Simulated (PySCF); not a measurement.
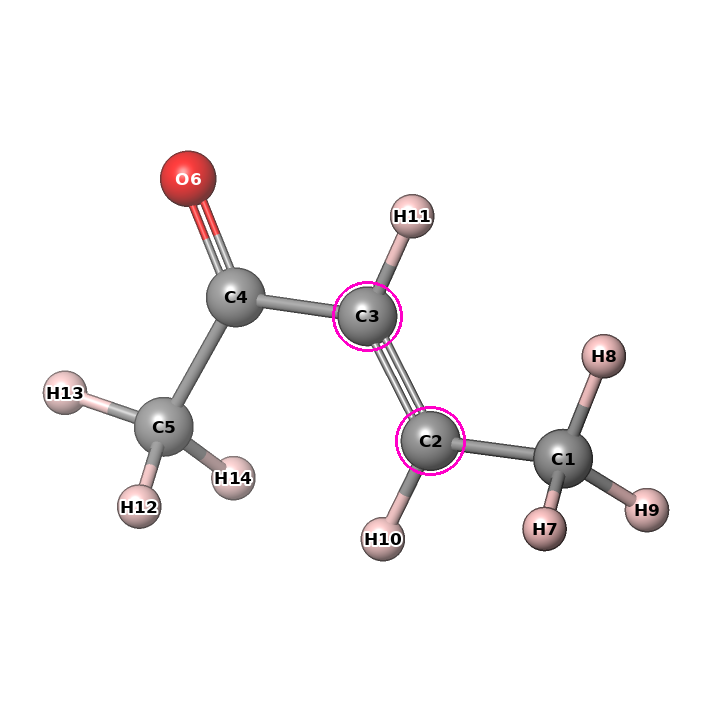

Depth is shown by fading: the farther an atom, the more it takes the colour of the background. Circles mark the stereogenic atoms. The geometry was computed by an optimisation with PBE0-D3(BJ)/def2-SVP. No frequency run is at hand to confirm it as a minimum.

Assign CIP descriptors.

C2=C3: E.

Give a SMILES with the stereochemistry.

C/C=C/C(C)=O

Run time: the PBE0-D3(BJ)/def2-SVP geometry optimisation behind this (14 atoms in its input) needed 59 s (wall time) on one thread (processor not recorded).
